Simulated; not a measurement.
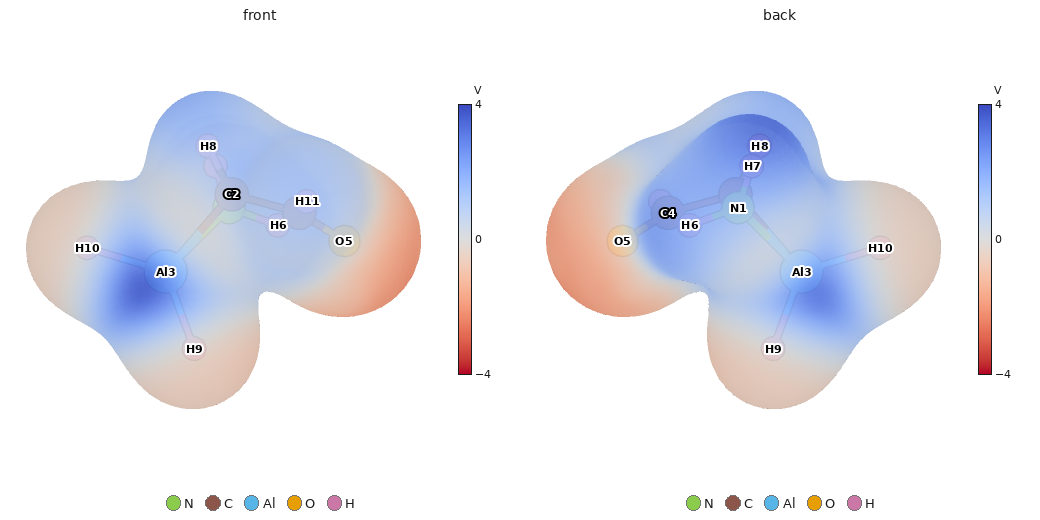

*C₂H₆AlNO. The electrostatic potential painted on the density surface at 0.004 e/bohr³, seen from the front and from behind; red is negative and blue positive.*

All numbers below come from RKS PBE0-D4/def2-SVP.

The calculation's input:

```
crystal:
  periodic: [false, false, false]
  atoms:
    - { symbol: "N", position_ang: [-0.2973, 1.3086, 0.6535] }
    - { symbol: C, position_ang: [0.1917, 0.3479, -0.2757] }
    - { symbol: Al, position_ang: [1.2324, -1.0101, 0.7221] }
    - { symbol: C, position_ang: [-0.8202, -0.2962, -1.081] }
    - { symbol: O, position_ang: [-1.8124, -0.8977, -0.543] }
    - { symbol: H, position_ang: [-1.0524, 0.922, 1.2697] }
    - { symbol: H, position_ang: [-0.8172, 2.085, 0.0848] }
    - { symbol: H, position_ang: [0.9429, 0.863, -0.9793] }
    - { symbol: H, position_ang: [0.5592, -1.8974, 1.8872] }
    - { symbol: H, position_ang: [2.8139, -1.2199, 0.4224] }
    - { symbol: H, position_ang: [-0.8753, -0.2624, -2.1401] }
basis:
  gaussian: { orbitals: def2-SVP }
hamiltonian:
  xc: pbe0
  dispersion: d4
relax:
  f_tol: 0.015
  max_steps: 40
output:
  orbitals: {}
```

Run with:

```sh
dft run input.yaml --threads 2 --pin off --max-ram 3072MiB --backend cpu --events-out ev --progress --plain --runs-dir out
```

The fields are those of the relaxed geometry.

**Which sites attract a positive test charge, and which a negative one?**

A positive charge is drawn to the negative regions and a negative charge to the positive ones. The most negative region (about −2.0 V, or −46 kcal/mol for a unit charge) lies over O5, the most positive (about +3.3 V, or +76 kcal/mol for a unit charge) over Al3. O5 is a likely acceptor of a hydrogen bond.

The PBE0-D4/def2-SVP relaxation behind this (11 atoms in its input) took 53 s on 2 threads of Arm Neoverse V1, with a peak memory of 0.21 GiB. The host was shared, and the program was a development build.
